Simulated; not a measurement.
# The perfect (8,0) GaN nanotube, part 3 of 4

Wanted: the relaxed geometry and the bands of the (8,0) GaN nanotube.

DFT PBE, plane waves, PAW; relaxation of a wire's period (the session's first sound run).

So far, band gap (eV): step 3 (the perfect wire) 1.92.

## 4. At a strained period, period over the relaxed period 0.96, k-mesh 1×1×12

This step: DFT PBE, plane waves, PAW; relaxation at a fixed period.

The period is set to 0.96 times the relaxed one and the atoms relax within it: strain changes bond lengths and angles, which shifts the bands against each other. Against the first PBE run of this kind, the mesh along the wire has 12 points against 15.

The cell differs from the one that the last finished run ended in (c 5.528 → 5.307 Å).

Input file input.yaml:

```yaml
crystal:
  lattice:
    - [14.96, 0.0, 0.0]
    - [0.0, 14.96, 0.0]
    - [0.0, 0.0, 5.3067405337]
  atoms:
    - { symbol: Ga, position: [0.2267742, 0.499988892, 0.999068478] }
    - { symbol: Ga, position: [0.306775657, 0.693202127, 0.999075493] }
    - { symbol: Ga, position: [0.306775657, 0.306775657, 0.999075493] }
    - { symbol: Ga, position: [0.499988892, 0.773203585, 0.999068478] }
    - { symbol: Ga, position: [0.499988892, 0.2267742, 0.999068478] }
    - { symbol: Ga, position: [0.693202127, 0.693202127, 0.999075493] }
    - { symbol: Ga, position: [0.693202127, 0.306775657, 0.999075493] }
    - { symbol: Ga, position: [0.773203585, 0.499988892, 0.999068478] }
    - { symbol: "N", position: [0.217597323, 0.499988892, 0.334255385] }
    - { symbol: "N", position: [0.300265508, 0.699712277, 0.334266558] }
    - { symbol: "N", position: [0.300265508, 0.300265508, 0.334266558] }
    - { symbol: "N", position: [0.499988892, 0.782380462, 0.334255385] }
    - { symbol: "N", position: [0.499988892, 0.217597323, 0.334255385] }
    - { symbol: "N", position: [0.699712277, 0.699712277, 0.334266558] }
    - { symbol: "N", position: [0.699712277, 0.300265508, 0.334266558] }
    - { symbol: "N", position: [0.782380462, 0.499988892, 0.334255385] }
    - { symbol: Ga, position: [0.247554825, 0.604556441, 0.499071491] }
    - { symbol: Ga, position: [0.247554825, 0.395421343, 0.499071491] }
    - { symbol: Ga, position: [0.395421343, 0.752422959, 0.499071491] }
    - { symbol: Ga, position: [0.395421343, 0.247554825, 0.499071491] }
    - { symbol: Ga, position: [0.604556441, 0.752422959, 0.499071491] }
    - { symbol: Ga, position: [0.604556441, 0.247554825, 0.499071491] }
    - { symbol: Ga, position: [0.752422959, 0.604556441, 0.499071491] }
    - { symbol: Ga, position: [0.752422959, 0.395421343, 0.499071491] }
    - { symbol: "N", position: [0.239061663, 0.608069792, 0.834262218] }
    - { symbol: "N", position: [0.239061663, 0.391907992, 0.834262218] }
    - { symbol: "N", position: [0.391907992, 0.760916121, 0.834262218] }
    - { symbol: "N", position: [0.391907992, 0.239061663, 0.834262218] }
    - { symbol: "N", position: [0.608069792, 0.760916121, 0.834262218] }
    - { symbol: "N", position: [0.608069792, 0.239061663, 0.834262218] }
    - { symbol: "N", position: [0.760916121, 0.608069792, 0.834262218] }
    - { symbol: "N", position: [0.760916121, 0.391907992, 0.834262218] }
kpoints:
  mp_grid: { grid: [1, 1, 12] }
  band_path: { path: ["Γ", Z], npoints: 90 }
scf:
  occupations: { method: fermi_dirac, width: 0.05 }
hamiltonian:
  xc: pbe
relax:
  max_steps: 40
  f_tol: 0.02
output:
  stress: true
```

Started as:

```console
$ dft run input.yaml --threads 4 --pin off --max-ram 16384MiB --backend cpu --events-out ev --progress --plain --runs-dir out
```

Numbers of over 12 decimals in the logs are rounded to 6 here.

The program printed:

```text
Warning: output.stress: scf.convergence.dr2_threshold = 1e-7 eV (the SCF's general default) is looser than the 3.2e-9 eV advised for a printed stress (1e-10 eV for each atom of the cell: 32). What an SCF threshold leaves in a stress goes as its square root, and in the free energy as the threshold itself, and one threshold admits the most on a small cell: [figures from the program's tests cut] Every solve of this run  [...]
[...]
Crystal: 32 atoms, lattice volume = 1187.657 Å³
Basis set: ecut = 420 eV, 23245 PW (Γ), exchange–correlation on 200×200×72 points (8 copies of the dense FFT grid, shifted against one another)
Bands: 176, of which v1, the nominal top of the filled ones, is band 144 counted from 1 (143 counted from 0)
Symmetry: 8 space group operations
[...]
k-points: 7 of 12 (time reversal used)
[...]
SCF iter   1: F=—  HF=-66672.098140 eV  |F-HF|=—  |Δ(HF+E_count)|=         —  Δρ=1.69e-3  dr2=2.95e-2  ethr=1.77e-3  ⟨swp⟩=6.0  Hψ=5034  notcnv=0  defer=71
[...]
SCF iter   6: F=-66672.141869 eV  HF=-66672.141870 eV  |F-HF|=4.53e-7  |Δ(HF+E_count)|=   2.58e-6  Δρ=1.13e-5  dr2=1.73e-6  ethr=2.46e-9  ⟨swp⟩=2.0  Hψ=3976  notcnv=0
SCF 1 converged in 6 iterations: F = -66672.141869 eV  dr2 = 1.73e-6
[...]
relax step   1: F+E_penalty+E_count = -66672.14186921 eV  Δ(F+E_penalty+E_count) = +0.000e0 eV  max|allowed force component| = 9.327e-1 eV/Å  Δτ_max = 0.0000 Å  (6 SCF iters, dr2 threshold 1.00e-5 eV, accepted)
[...]
SCF iter   6: F=-66672.486484 eV  HF=-66672.486495 eV  |F-HF|=1.02e-5  |Δ(HF+E_count)|=   2.95e-5  Δρ=2.95e-5  dr2=6.33e-6  ethr=1.44e-8  ⟨swp⟩=4.0  Hψ=4081  notcnv=0
SCF 2 converged in 6 iterations: F = -66672.486484 eV  dr2 = 6.33e-6
relax step   2: F+E_penalty+E_count = -66672.48648443 eV  Δ(F+E_penalty+E_count) = -3.446e-1 eV  max|allowed force component| = 5.896e-1 eV/Å  Δτ_max = 0.0524 Å  (6 SCF iters, dr2 threshold 5.44e-5 eV, accepted)
SCF iter   1: F=—  HF=-66672.733132 eV  |F-HF|=—  |Δ(HF+E_count)|=         —  Δρ=3.91e-3  dr2=2.38e-1  ethr=4.98e-4  ⟨swp⟩=4.0  Hψ=2731  notcnv=0  defer=171
[...]
SCF iter   6: F=-66672.666694 eV  HF=-66672.666699 eV  |F-HF|=4.98e-6  |Δ(HF+E_count)|=   1.24e-5  Δρ=2.21e-5  dr2=4.02e-6  ethr=7.54e-9  ⟨swp⟩=4.0  Hψ=4248  notcnv=0
SCF 3 converged in 6 iterations: F = -66672.666694 eV  dr2 = 4.02e-6
[...]
relax step   3: F+E_penalty+E_count = -66672.66669442 eV  Δ(F+E_penalty+E_count) = -1.802e-1 eV  max|allowed force component| = 4.164e-2 eV/Å  Δτ_max = 0.0428 Å  (6 SCF iters, dr2 threshold 2.17e-5 eV, accepted)
SCF iter   1: F=—  HF=-66672.674946 eV  |F-HF|=—  |Δ(HF+E_count)|=         —  Δρ=7.91e-4  dr2=1.56e-2  ethr=3.48e-5  ⟨swp⟩=2.6  Hψ=2401  notcnv=0  defer=167
[...]
SCF iter   7: F=-66672.669772 eV  HF=-66672.669772 eV  |F-HF|=2.03e-8  |Δ(HF+E_count)|=   1.13e-7  Δρ=1.84e-6  dr2=4.37e-8  ethr=3.47e-11  ⟨swp⟩=3.0  Hψ=5140  notcnv=0
SCF 4 converged in 7 iterations: F = -66672.669772 eV  dr2 = 4.37e-8
[...]
relax step   4: F+E_penalty+E_count = -66672.66977166 eV  Δ(F+E_penalty+E_count) = -3.077e-3 eV  max|allowed force component| = 7.798e-3 eV/Å  Δτ_max = 0.0103 Å  (7 SCF iters, accepted)
[...]
the band table was solved once a step of the walk had ended and its energy, with any forces and stress, was formed, with the checks that follow a solve (5859 applications of the Hamiltonian). They found nothing against the state; the energy, forces and stress were not computed again (output.eigenvalues in the input reference)
[...]
SCF converged after 7 iterations
Free energy (F): -66672.669772 eV
[...]
Internal energy: -66672.669772 eV  (E = F + TS)
E sigma→0 (E₀):  -66672.669772 eV
Fermi energy:    0.146672 eV
[...]
--- Forces (eV/Å), atoms counted from 1 ---
  atom   1  Ga    -0.00589434     0.00000000    -0.00779709
  atom   2  Ga    -0.00424073     0.00424073    -0.00766622
  atom   3  Ga    -0.00424073    -0.00424073    -0.00766622
  atom   4  Ga     0.00000000     0.00589434    -0.00779709
  atom   5  Ga     0.00000000    -0.00589434    -0.00779709
  atom   6  Ga     0.00424073     0.00424073    -0.00766622
  atom   7  Ga     0.00424073    -0.00424073    -0.00766622
  atom   8  Ga     0.00589434    -0.00000000    -0.00779709
  atom   9  N      0.00729558     0.00000000     0.00763814
  atom  10  N      0.00526756    -0.00526756     0.00772361
  atom  11  N      0.00526756     0.00526756     0.00772361
  atom  12  N     -0.00000000    -0.00729558     0.00763814
  atom  13  N     -0.00000000     0.00729558     0.00763814
  atom  14  N     -0.00526756    -0.00526756     0.00772361
  atom  15  N     -0.00526756     0.00526756     0.00772361
  atom  16  N     -0.00729558     0.00000000     0.00763814
  atom  17  Ga    -0.00542735     0.00255513    -0.00771033
  atom  18  Ga    -0.00542735    -0.00255513    -0.00771033
  atom  19  Ga    -0.00255513     0.00542735    -0.00771033
  atom  20  Ga    -0.00255513    -0.00542735    -0.00771033
  atom  21  Ga     0.00255513     0.00542735    -0.00771033
  atom  22  Ga     0.00255513    -0.00542735    -0.00771033
  atom  23  Ga     0.00542735     0.00255513    -0.00771033
  atom  24  Ga     0.00542735    -0.00255513    -0.00771033
  atom  25  N      0.00699017    -0.00245370     0.00776338
  atom  26  N      0.00699017     0.00245370     0.00776338
  atom  27  N      0.00245370    -0.00699017     0.00776338
  atom  28  N      0.00245370     0.00699017     0.00776338
  atom  29  N     -0.00245370    -0.00699017     0.00776338
  atom  30  N     -0.00245370     0.00699017     0.00776338
  atom  31  N     -0.00699017    -0.00245370     0.00776338
  atom  32  N     -0.00699017     0.00245370     0.00776338
  max |Σ_I F_I| component: 1.81e-5 eV/Å
--- Stress (GPa, compression-positive) ---
       -0.007771       0.000000      -0.000000
        0.000000      -0.007771       0.000000
       -0.000000       0.000000       4.417710
  P = ⅓ Tr σ = 1.4674 GPa (14.674 kbar)
--- Band table (eV; the first three rows and the last of 7) ---
  k-point 0: bands = [... 140 lower, -1.0231, -0.9453, -0.9453, -0.8665, 1.1198, 1.9877, 1.9877, 2.8246, ... 28 higher]
  k-point 1: bands = [... 140 lower, -1.0620, -1.0403, -0.9622, -0.9622, 1.2537, 2.0596, 2.0596, 2.8330, ... 28 higher]
  k-point 2: bands = [... 140 lower, -1.1770, -1.1740, -1.0125, -1.0125, 1.5600, 2.2620, 2.2620, 2.8651, ... 28 higher]
  k-point 6: bands = [... 140 lower, -1.4726, -1.4726, -1.2262, -1.2200, 2.9521, 2.9593, 3.4133, 3.4167, ... 28 higher]
--- Relaxed structure (4 steps of the walk, 4 accepted, 0 SCFs on fresh bases) ---
  F+E_penalty+E_count = -66672.66977166 eV   max|allowed force component| = 7.798e-3 eV/Å
  atoms:
    - { symbol: Ga, position: [0.221967, 0.499989, 0.994250] }
    - { symbol: Ga, position: [0.303370, 0.696608, 0.994260] }
    - { symbol: Ga, position: [0.303370, 0.303370, 0.994260] }
    - { symbol: Ga, position: [0.499989, 0.778011, 0.994250] }
    - { symbol: Ga, position: [0.499989, 0.221967, 0.994250] }
    - { symbol: Ga, position: [0.696608, 0.696608, 0.994260] }
    - { symbol: Ga, position: [0.696608, 0.303370, 0.994260] }
    - { symbol: Ga, position: [0.778011, 0.499989, 0.994250] }
    - { symbol: N, position: [0.211313, 0.499989, 0.339071] }
    - { symbol: N, position: [0.295805, 0.704172, 0.339085] }
    - { symbol: N, position: [0.295805, 0.295805, 0.339085] }
    - { symbol: N, position: [0.499989, 0.788665, 0.339071] }
    - { symbol: N, position: [0.499989, 0.211313, 0.339071] }
    - { symbol: N, position: [0.704172, 0.704172, 0.339085] }
    - { symbol: N, position: [0.704172, 0.295805, 0.339085] }
    - { symbol: N, position: [0.788665, 0.499989, 0.339071] }
    - { symbol: Ga, position: [0.243110, 0.606400, 0.494254] }
    - { symbol: Ga, position: [0.243110, 0.393578, 0.494254] }
    - { symbol: Ga, position: [0.393578, 0.756868, 0.494254] }
    - { symbol: Ga, position: [0.393578, 0.243110, 0.494254] }
    - { symbol: Ga, position: [0.606400, 0.756868, 0.494254] }
    - { symbol: Ga, position: [0.606400, 0.243110, 0.494254] }
    - { symbol: Ga, position: [0.756868, 0.606400, 0.494254] }
    - { symbol: Ga, position: [0.756868, 0.393578, 0.494254] }
    - { symbol: N, position: [0.233244, 0.610479, 0.839079] }
    - { symbol: N, position: [0.233244, 0.389499, 0.839079] }
    - { symbol: N, position: [0.389499, 0.766734, 0.839079] }
    - { symbol: N, position: [0.389499, 0.233244, 0.839079] }
    - { symbol: N, position: [0.610479, 0.766734, 0.839079] }
    - { symbol: N, position: [0.610479, 0.233244, 0.839079] }
    - { symbol: N, position: [0.766734, 0.610479, 0.839079] }
    - { symbol: N, position: [0.766734, 0.389499, 0.839079] }
```

It took 10 min on 4 threads of Arm Neoverse V1, shared host; peak memory 11 GiB.

Relaxation path:

```tsv
step	energy less that of the first step (eV)	largest force component (eV/Å)
1	0.0000	0.9327
2	-0.3446	0.5896
3	-0.5248	0.0416
4	-0.5279	0.0078
```

The run keeps the 8 symmetry operations that it works with, so distortions that break them were not tested.

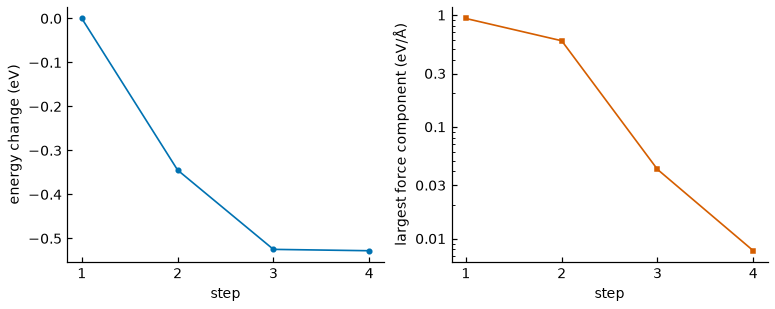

Energy and largest force along the relaxation.

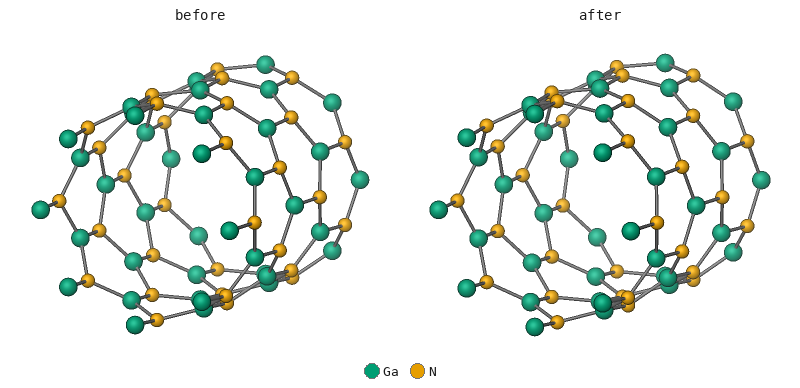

Before and after, at one scale.

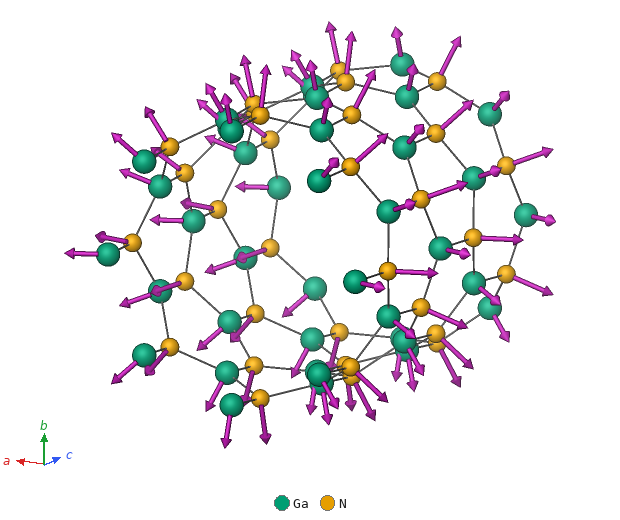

Displacements in the relaxation, exaggerated; the longest in the cell stands for 0.10 Å. 1×1×2 cells are drawn. Some periodic images of atoms are drawn too.

The atoms that moved most (Å):

```tsv
atom	dx	dy	dz	length
N11	-0.067	-0.067	0.026	0.098
N10	-0.067	0.067	0.026	0.098
N15	0.067	-0.067	0.026	0.098
N14	0.067	0.067	0.026	0.098
N31	0.087	0.036	0.026	0.098
N29	0.036	0.087	0.026	0.098
N27	-0.036	0.087	0.026	0.098
N32	0.087	-0.036	0.026	0.098
```

Final coordinates:

```cif
data_structure
_symmetry_space_group_name_H-M 'P 1'
_symmetry_Int_Tables_number 1
_cell_length_a 14.9600
_cell_length_b 14.9600
_cell_length_c 5.3067
_cell_angle_alpha 90.000
_cell_angle_beta 90.000
_cell_angle_gamma 90.000
_cell_volume 1187.66
loop_
_atom_site_label
_atom_site_type_symbol
_atom_site_fract_x
_atom_site_fract_y
_atom_site_fract_z
_atom_site_occupancy
Ga1 Ga 0.22197 0.49999 0.99425 1
Ga2 Ga 0.30337 0.69661 0.99426 1
Ga3 Ga 0.30337 0.30337 0.99426 1
Ga4 Ga 0.49999 0.77801 0.99425 1
Ga5 Ga 0.49999 0.22197 0.99425 1
Ga6 Ga 0.69661 0.69661 0.99426 1
Ga7 Ga 0.69661 0.30337 0.99426 1
Ga8 Ga 0.77801 0.49999 0.99425 1
N9 N 0.21131 0.49999 0.33907 1
N10 N 0.29581 0.70417 0.33909 1
N11 N 0.29581 0.29581 0.33909 1
N12 N 0.49999 0.78866 0.33907 1
N13 N 0.49999 0.21131 0.33907 1
N14 N 0.70417 0.70417 0.33909 1
N15 N 0.70417 0.29581 0.33909 1
N16 N 0.78866 0.49999 0.33907 1
Ga17 Ga 0.24311 0.60640 0.49425 1
Ga18 Ga 0.24311 0.39358 0.49425 1
Ga19 Ga 0.39358 0.75687 0.49425 1
Ga20 Ga 0.39358 0.24311 0.49425 1
Ga21 Ga 0.60640 0.75687 0.49425 1
Ga22 Ga 0.60640 0.24311 0.49425 1
Ga23 Ga 0.75687 0.60640 0.49425 1
Ga24 Ga 0.75687 0.39358 0.49425 1
N25 N 0.23324 0.61048 0.83908 1
N26 N 0.23324 0.38950 0.83908 1
N27 N 0.38950 0.76673 0.83908 1
N28 N 0.38950 0.23324 0.83908 1
N29 N 0.61048 0.76673 0.83908 1
N30 N 0.61048 0.23324 0.83908 1
N31 N 0.76673 0.61048 0.83908 1
N32 N 0.76673 0.38950 0.83908 1
```

Numbers from this step:

| Property | Result |
| --- | --- |
| band gap | 1.986 eV |

The electronic bands at the labelled points (eV, zero at the Fermi level; v1 is the highest filled band, c1 the lowest empty one):

```tsv
point	v4	v3	v2	v1	c1	c2	c3	c4
Γ	-1.17	-1.09	-1.09	-1.01	0.97	1.84	1.84	2.68
Z	-1.62	-1.62	-1.37	-1.37	2.81	2.81	3.27	3.27
```

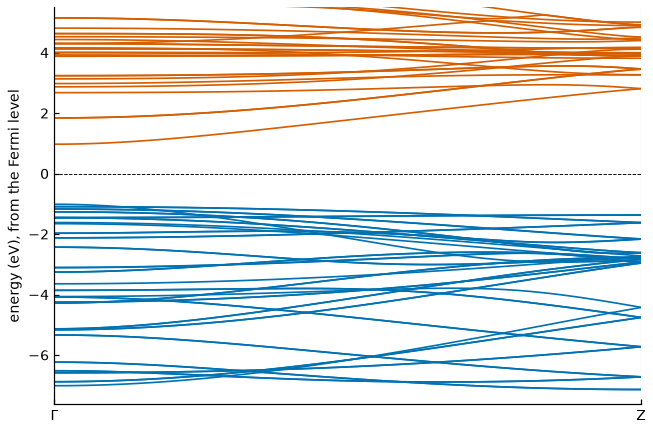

Electronic bands along the path; lines of filled and empty bands in two colours.

The gap is 1.99 eV, against 1.92 eV under PBE at the relaxed period.

## 5. Strain along the wire, period over the relaxed period 0.98, k-mesh 1×1×12

The period is set to 0.98 times the relaxed one and the atoms relax within it: strain changes bond lengths and angles, which shifts the bands against each other. Against the first PBE run of this kind, the mesh along the wire has 12 points against 15.

The cell differs from the one that the last finished run ended in (c 5.307 → 5.417 Å).

Edit input.yaml of step 4 so:

```diff
@@ -4,3 +4,3 @@
     - [0.0, 14.96, 0.0]
-    - [0.0, 0.0, 5.3067405337]
+    - [0.0, 0.0, 5.4172976281]
   atoms:
```

The program printed:

```text
[...]
Crystal: 32 atoms, lattice volume = 1212.400 Å³
Basis set: ecut = 420 eV, 23647 PW (Γ), exchange–correlation on 200×200×80 points (8 copies of the dense FFT grid, shifted against one another)
Bands: 176, of which v1, the nominal top of the filled ones, is band 144 counted from 1 (143 counted from 0)
Symmetry: 8 space group operations
[...]
- { symbol: Ga, position: [0.605493, 0.245299, 0.496843] }
    - { symbol: Ga, position: [0.754679, 0.605493, 0.496843] }
    - { symbol: Ga, position: [0.754679, 0.394485, 0.496843] }
[...]
- { symbol: N, position: [0.609125, 0.763460, 0.836492] }
    - { symbol: N, position: [0.609125, 0.236518, 0.836492] }
    - { symbol: N, position: [0.763460, 0.609125, 0.836492] }
    - { symbol: N, position: [0.763460, 0.390853, 0.836492] }
[key lines of the parts left out:]
SCF converged after 3 iterations
Free energy (F): -66673.186078 eV
Fermi energy:    0.049608 eV
P = ⅓ Tr σ = 0.7898 GPa (7.898 kbar)
```

The job ended after 10 min (4 threads; peak memory 11 GiB).

The steps of the relaxation:

```tsv
step	energy less that of the first step (eV)	largest force component (eV/Å)
1	0.0000	0.3962
2	-0.0759	0.2562
3	-0.1131	0.0198
4	-0.1131	0.0198
```

The run keeps the 8 symmetry operations that it works with, so distortions that break them were not tested.

The atoms that moved most (Å):

```tsv
atom	dx	dy	dz	length
N11	-0.029	-0.029	0.012	0.043
N10	-0.029	0.029	0.012	0.043
N15	0.029	-0.029	0.012	0.043
N14	0.029	0.029	0.012	0.043
N31	0.038	0.016	0.012	0.043
N29	0.016	0.038	0.012	0.043
N27	-0.016	0.038	0.012	0.043
N32	0.038	-0.016	0.012	0.043
```

Final coordinates:

```xyz
32
Lattice="14.9600 0.0000 0.0000 0.0000 14.9600 0.0000 0.0000 0.0000 5.4173" Properties=species:S:1:pos:R:3
Ga    3.3561    7.4798    5.4002
Ga    4.5635   10.3962    5.4002
Ga    4.5635    4.5635    5.4002
Ga    7.4798   11.6036    5.4002
Ga    7.4798    3.3561    5.4002
Ga   10.3962   10.3962    5.4002
Ga   10.3962    4.5635    5.4002
Ga   11.6036    7.4798    5.4002
N     3.2141    7.4798    1.8228
N     4.4628   10.4969    1.8229
N     4.4628    4.4628    1.8229
N     7.4798   11.7456    1.8228
N     7.4798    3.2141    1.8228
N    10.4969   10.4969    1.8229
N    10.4969    4.4628    1.8229
N    11.7456    7.4798    1.8228
Ga    3.6697    9.0582    2.6915
Ga    3.6697    5.9015    2.6915
Ga    5.9015   11.2900    2.6915
Ga    5.9015    3.6697    2.6915
Ga    9.0582   11.2900    2.6915
Ga    9.0582    3.6697    2.6915
Ga   11.2900    9.0582    2.6915
Ga   11.2900    5.9015    2.6915
N     3.5383    9.1125    4.5315
N     3.5383    5.8472    4.5315
N     5.8472   11.4214    4.5315
N     5.8472    3.5383    4.5315
N     9.1125   11.4214    4.5315
N     9.1125    3.5383    4.5315
N    11.4214    9.1125    4.5315
N    11.4214    5.8472    4.5315
```

The gap is 2.00 eV, against 1.92 eV under PBE at the relaxed period.

[end of part 3 of 4]

[Logs are printed without paths, hosts, clocks, repeated set-up lines and the standing remarks that a program may print on its own settings, such as how far it seeks lower states.]

[Hosts, paths, dates, database ids (printed as entryN), source tags and the programs' standing remarks are cut or masked in the printed files.]
